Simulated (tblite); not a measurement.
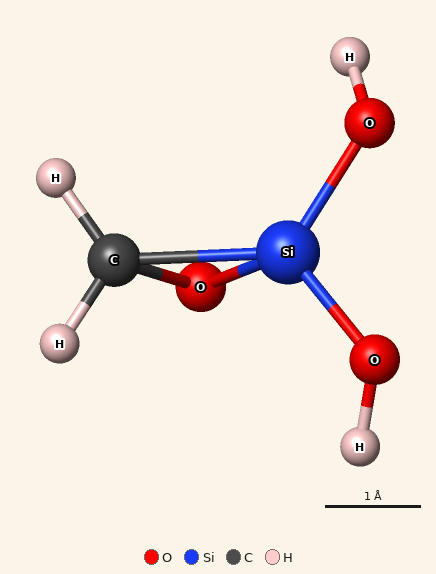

Figure 1. The structure as given in the input (ball-and-stick view, seen at a tilt).

**Energy and gradient calculation of CH₄O₃Si (charge +1)**

- system: CH₄O₃Si, charge +1, multiplicity 2
- method: GFN2-xTB, R-SCC (tblite 0.8.0)

The geometry is that of the parent species in another charge or spin state. The geometry comes from this level: GFN2-xTB.

The input (calc.py)
```python
# GFN2-xTB energy and gradient
import json
import numpy as np
from tblite.interface import Calculator

symbols = ["O", "Si", "O", "C", "O", "H", "H", "H", "H"]
numbers = np.array([8, 14, 8, 6, 8, 1, 1, 1, 1])
positions = np.array([  # bohr
    [-1.709881, 0.453742, -3.240767],
    [0.230169, 0.123966, -0.920410],
    [2.972388, -0.308252, -2.167497],
    [-0.665580, -0.860336, 2.285907],
    [-0.082222, 1.838231, 1.650997],
    [-3.255998, 1.340987, -2.966379],
    [4.443086, 0.041007, -1.183913],
    [0.674028, -1.580643, 3.648362],
    [-2.605989, -1.048704, 2.893700],
])

calculator = Calculator("GFN2-xTB", numbers, positions, charge=1, uhf=1)
calculator.set("accuracy", 0.1)
sp = calculator.singlepoint()

print(f"E(total): {sp.get('energy') * 2625.4996:.8f} kJ/mol")
eps = np.atleast_2d(sp.get("orbital-energies")) * 27.211386
occ = np.atleast_2d(sp.get("orbital-occupations"))
filled = occ.sum(axis=0) if eps.shape[0] == 1 else occ[0]
homo = np.nonzero(filled > 0.5)[0].max()
print(f"HOMO {eps[0, homo]:.4f} eV")
if homo + 1 < eps.shape[1]:
    print(f"LUMO {eps[0, homo + 1]:.4f} eV, gap {eps[0, homo + 1] - eps[0, homo]:.4f} eV")
mu = sp.get("dipole") * 2.541746
print(f"dipole: {np.linalg.norm(mu):.4f} D, components " + " ".join(f"{c:.4f}" for c in mu))
q = sp.get("charges")
g = sp.get("gradient")
print("atom     charge      dE/dx        dE/dy        dE/dz   (Eh/bohr)")
for i, s in enumerate(symbols):
    print(f"{s:<2}{i + 1:<3} {q[i]:9.4f} {g[i, 0]:12.7f} {g[i, 1]:12.7f} {g[i, 2]:12.7f}")
print(f"gradient norm {np.linalg.norm(g):.6f} Eh/bohr")
out = {k: np.asarray(sp.get(k)).tolist() for k in ("energy", "gradient", "charges", "dipole", "orbital-energies", "orbital-occupations")}
out.update(symbols=symbols, positions=(positions * 0.529177210903).tolist())
json.dump(out, open("results.json", "w"))
```

Machine: 1 thread of Intel Xeon @ 2.50GHz (Skylake/Cascade Lake), 189 GiB of memory available, shared host.

Launched with:
```bash
python calc.py
```

The program's output
```
------------------------------------------------------------
  cycle        total energy    energy error   density error
------------------------------------------------------------
      1     -17.21883148732  -1.7354237E+01   3.0928928E-01
      2     -17.61316398558  -3.9433250E-01   1.9708079E-01
      3     -17.64978388789  -3.6619902E-02   1.0165972E-01
      4     -17.63820590354   1.1577984E-02   5.2892415E-02
      5     -17.65818124446  -1.9975341E-02   1.9088475E-02
      6     -17.65771303973   4.6820473E-04   1.2001477E-02
      7     -17.65901702194  -1.3039822E-03   4.7674807E-03
      8     -17.65902946866  -1.2446710E-05   3.9607239E-03
      9     -17.65917945905  -1.4999039E-04   3.9862541E-04
     10     -17.65917952352  -6.4469575E-08   1.5977423E-04
     11     -17.65917953133  -7.8114866E-09   6.6087328E-05
     12     -17.65917953865  -7.3186861E-09   5.1575983E-06
     13     -17.65917953871  -6.1554317E-11   5.2031361E-06
     14     -17.65917953877  -6.0936145E-11   1.6949834E-06
------------------------------------------------------------

 total:                                   0.007 sec
E(total): -46364.16881537 kJ/mol
HOMO -17.5644 eV
LUMO -11.0257 eV, gap 6.5388 eV
dipole: 2.2402 D, components -0.5847 -0.8887 1.9715
atom     charge      dE/dx        dE/dy        dE/dz   (Eh/bohr)
O 1     -0.3137   -0.0177963    0.0068734   -0.0286565
Si2      0.7127   -0.0253838   -0.0252065    0.0924106
O 3     -0.3133    0.0296989   -0.0007837   -0.0180040
C 4      0.0333    0.0046516   -0.0489759   -0.0546239
O 5     -0.2358    0.0111293    0.0576412   -0.0079358
H 6      0.3956    0.0108479   -0.0026564    0.0059838
H 7      0.3953   -0.0126976    0.0012486    0.0006033
H 8      0.1628   -0.0060885    0.0068751    0.0037525
H 9      0.1630    0.0056385    0.0049842    0.0064700
gradient norm 0.147124 Eh/bohr
```

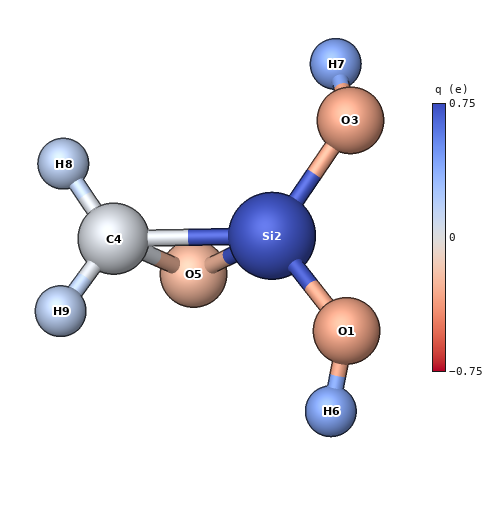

Figure 2. Mulliken charges, as the colour of each atom (ball-and-stick view, seen at a tilt; atoms are numbered from 1 in the order of the input). By element: O −0.31 to −0.24, Si +0.71, C +0.03 and H +0.16 to +0.40 e.

Key numbers

| quantity | value |
| --- | --- |
| outcome | converged |
| total energy | −17.659180 hartree |
| basis functions | 29 |
| largest force | 5.096 eV/Å |
| peak memory | 0.067 GiB |

Notes

The record of the run, not the program, notes: no spin polarisation.

The tblite run behind this (9 atoms in its input) needed 0.22 s of wall time on one thread of Intel Xeon at 2.5 GHz (Skylake/Cascade Lake). The machine was shared with other jobs.
